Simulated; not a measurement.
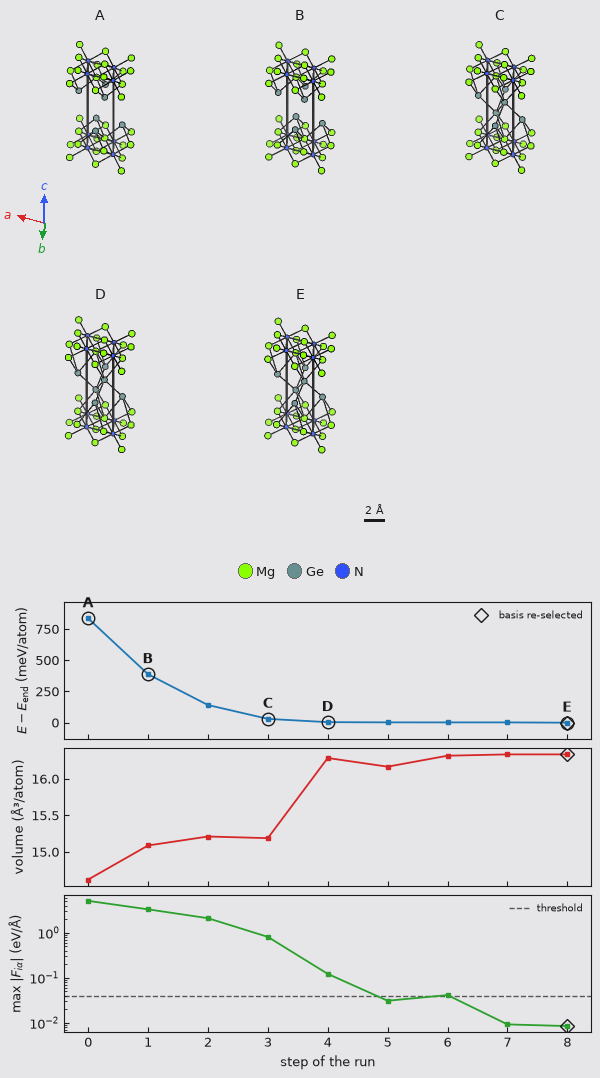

Frames of a relaxation of crystalline Mg$_{2}$Ge$_{2}$N (a generated structure, set up in P-3m1) (coarse preliminary run), marked on the history of the run. A ball-and-stick model of the cell of the calculation, seen from a free direction.

All numbers below come from DFT PBE, scalar-relativistic, plane waves, PAW. Settings: plane-wave cutoff 420 eV; k-point mesh 6 × 6 × 2; occupations gaussian; smearing width 0.1 eV; no spin polarisation; cell and atoms relaxed; force threshold 0.04 eV/Å; at most 70 steps.

> Describe the path.

The largest moves relative to the cell, 0.72 Å, are those of Ge atoms. By element the largest moves are Ge 0.72 Å, Mg 0.15 Å. N stays in place. Cell: a = b 3.156 → 3.279 Å (+3.9 %), c 8.474 → 8.772 Å (+3.5 %). Volume +11.7 %. Near-neighbour distances that change, for instance: Ge–Ge 3.613 → 2.605 Å, Ge–Mg 2.386 → 3.109 Å, Mg–Mg 2.914 → 2.791 Å, Mg–N 2.148 → 2.153 Å. New near contacts form: Ge–Ge (3.61 → 2.60 Å). Bond angles that change, for instance: Ge–Mg–Ge 82.8° → 63.7°, Mg–Ge–Mg 82.8° → 63.7°, Ge–Mg–N 171.8° → 156.0°. The space group stays P-3m1 (No. 164). After 7 accepted moves (8 points after the start) the energy has fallen by 836 meV per atom. The largest force component goes from 5.1 to 0.0086 eV/Å. Pressure: 20.85 GPa at the start and 0.19 GPa at the end. At 1 point the geometry stayed and the basis and grid were re-selected for the new cell (energy shift of 2.3 meV per atom at most each time). The run took 28 s on 1 thread of Intel(R) Xeon(R) Processor @ 2.70GHz, on a shared host, peak memory 0.39 GiB. Energy changes below include the shifts from bases selected anew. From step 0 to 1: Ge atoms move most (0.19 Å), volume +3.2 %, energy −448 meV per atom. From step 1 to 3: Ge atoms move most (0.40 Å), volume +0.7 %, energy −358 meV per atom. From step 3 to 4: Ge atoms move most (0.09 Å), volume +7.2 %, energy −26.4 meV per atom. From step 4 to 8: Ge atoms move most (0.03 Å), volume +0.3 %, energy −4.2 meV per atom.

```
step  E − E(0), meV/atom  largest force component, eV/Å  pressure, GPa  volume, Å³/atom                      note
   0                0.00                         5.1126          20.85           14.622                          
   1             -447.59                         3.3176           8.68           15.089                          
   2             -694.45                         2.1097           4.20           15.212                          
   3             -805.42                         0.8135           4.14           15.189                          
   4             -831.77                         0.1230          -0.14           16.287                          
   5             -833.48                         0.0312           0.75           16.168                          
   6             -833.71                         0.0416          -0.05           16.318                          
   7             -833.75                         0.0093          -0.01           16.336                          
   8             -836.01                         0.0086           0.19           16.336  same geometry, new basis
```

Limits of the set-up: the k-point mesh may be coarse for a cell with partly filled bands.
